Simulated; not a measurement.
# Kr⁴⁺ in [Ar] 3d9.75 4s2 4p2.25: an all-electron calculation

What are the levels of the krypton ion Kr4+, how large are its shells, and how does its energy divide?

The numbers are computed with a radial shooting solver on a logarithmic mesh, Libxc functionals (scalar-relativistic Kohn-Sham, LDA (Slater exchange, VWN5 correlation), spin-polarised, spherical densities, point nucleus; open shells are filled with parallel spins first), except any that are marked as measured or tabulated.

## (1) Starting point

* element: krypton (Z = 36)
* charge: +4
* electrons: 32
* configuration: [Ar] 3d9.75 4s2 4p2.25

In the logs a row gives level, spin channel, occupation and eigenvalue; Etot, Ekin, Encl (electron-nucleus), Eh (Hartree) and Exc are energies, all in hartree; err is the last residual, it the number of iterations.

## (2) The run

The run's settings:

```text
Z 36
configuration [Ar] 3d9.75 4s2 4p2.25
relativity scalar-relativistic
functional lda,vwn5
spin polarised
nucleus point
c 137.035999084
```

The program printed:

```text
1s      1   1.0000        -521.78708623
2s      1   1.0000         -70.71558974
2p      1   3.0000         -62.85116540
3s      1   1.0000         -11.89593689
3p      1   3.0000          -9.38884408
3d      1   5.0000          -5.22521722
4s      1   1.0000          -2.76766119
4p      1   2.2500          -2.15479556
1s      2   1.0000        -521.77707657
2s      2   1.0000         -70.69850551
2p      2   3.0000         -62.83390910
3s      2   1.0000         -11.86844908
3p      2   3.0000          -9.35987158
3d      2   4.7500          -5.19270656
4s      2   1.0000          -2.66767865
4p      2   0.0000          -2.05612567
Etot -2781.4808328820286
Ekin 2844.4178863843613
Encl -6642.777362744249
Eh 1108.0025057944804
Exc -91.123862316621
err 2.3831294391380247e-09
it 14
```

## (3) Orbitals and density

Radial moments (bohr):

| level | occupation | energy (eV) | <r> | outermost maximum (interpolated) | 90 % within | nodes |
| --- | --- | --- | --- | --- | --- | --- |
| 1s up | 1 | -14198.5 | 0.04154 | 0.0271 | 0.0743 | 0 |
| 1s down | 1 | -14198.3 | 0.04154 | 0.0271 | 0.0743 | 0 |
| 2s up | 1 | -1924.3 | 0.1838 | 0.154 | 0.284 | 1 |
| 2s down | 1 | -1923.8 | 0.1838 | 0.154 | 0.284 | 1 |
| 2p up | 3 | -1710.3 | 0.1602 | 0.123 | 0.261 | 0 |
| 2p down | 3 | -1709.8 | 0.1602 | 0.123 | 0.261 | 0 |
| 3s up | 1 | -323.70 | 0.5298 | 0.467 | 0.788 | 2 |
| 3s down | 1 | -322.96 | 0.5296 | 0.467 | 0.787 | 2 |
| 3p up | 3 | -255.48 | 0.5389 | 0.462 | 0.821 | 1 |
| 3p down | 3 | -254.70 | 0.5385 | 0.462 | 0.820 | 1 |
| 3d up | 5 | -142.19 | 0.5490 | 0.408 | 0.897 | 0 |
| 3d down | 4.75 | -141.30 | 0.5475 | 0.408 | 0.893 | 0 |
| 4s up | 1 | -75.312 | 1.416 | 1.27 | 2.05 | 3 |
| 4s down | 1 | -72.591 | 1.417 | 1.27 | 2.06 | 3 |
| 4p up | 2.25 | -58.635 | 1.576 | 1.40 | 2.30 | 2 |
| 4p down | 0 | -55.950 | 1.587 | 1.40 | 2.33 | 2 |

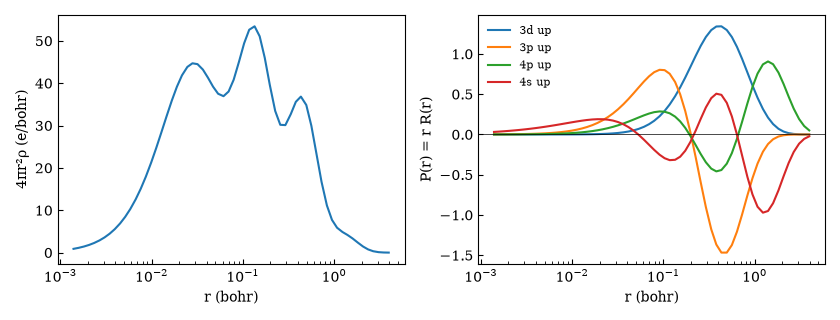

Left: shells in the radial density. Right: radial functions of the outer levels.

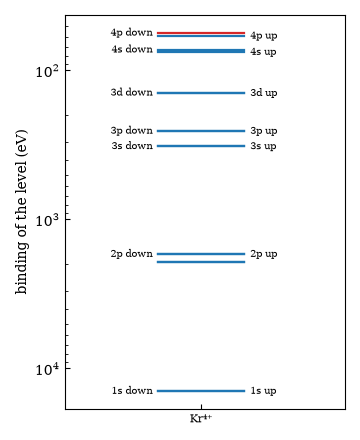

Level scheme on a logarithmic scale; filled levels blue, empty ones red.

Radial Coulomb (F) and exchange (G) integrals, eV:

| integral | shells | value |
| --- | --- | --- |
| F0 | 4p, 4p | 15.530 |
| F2 | 4p, 4p | 8.274 |
| F0 | 4p, 4s | 16.319 |
| G1 | 4p, 4s | 11.093 |
| F0 | 4p, 3d | 19.963 |
| F2 | 4p, 3d | 4.628 |
| G1 | 4p, 3d | 1.590 |
| G3 | 4p, 3d | 1.495 |
| F0 | 4p, 3p | 19.998 |
| F2 | 4p, 3p | 4.532 |

X-ray form factor f at sin θ/λ (1/Å): 0.05: 31.68, 0.15: 29.45, 0.25: 26.17, 0.4: 21.45, 0.6: 16.50, 1: 9.76, 1.5: 6.39.

## (4) Results

| quantity | value |
| --- | --- |
| total energy | -2781.48083 hartree |
| exchange-correlation share of it | 3.28 % |
| −T/E | 1.0226 |
| highest occupied level | 4p up, -58.635 eV |
| most extended occupied level | 4p up, <r> = 1.58 bohr |
| radius at density 0.001 e/bohr³ | 3.05 bohr |
| maxima of the radial density | 3 |

The radial density shows 3 maxima for 4 occupied principal shells; where shells overlap, one shows as a shoulder or not at all. Relativity lifts −T/E to 1.023. This is not the tabulated ground configuration, so its levels and sizes aren't those of the ground state, and no measured value stands beside it.

Cost: the run behind this needed 0.17 s of wall time on one thread (processor not recorded).
